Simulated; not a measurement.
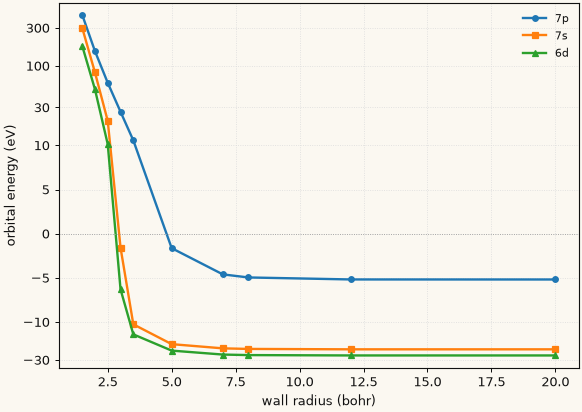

System: a free Lv atom, configuration [Rn] 5f14 6d10 7s2 7p4. It is put inside a hard spherical wall of varying radius. The calculation used the in-house radial solver at this level: scalar-relativistic Kohn-Sham, PBE, spin-unpolarised, spherical densities, point nucleus. The plot shows the outer orbital energies, on a scale that is linear within ±10 eV and logarithmic beyond.

Question: How do the levels move, and do any cross?

Answer: The levels rise as the wall closes in: 7p goes from −5.18 eV at 20 bohr to 440.7 eV at 1.5 bohr and passes zero between 5 and 3.5 bohr. No two of the levels drawn cross. The fastest to rise is 7p (by 445.9 eV), the slowest 6d (by 205.8 eV): the wall presses hardest on the most extended orbitals.

Time and hardware: 10 timed runs behind this took 0.26 to 0.3 s of wall time each (median 0.28 s), on one thread (processor not recorded).
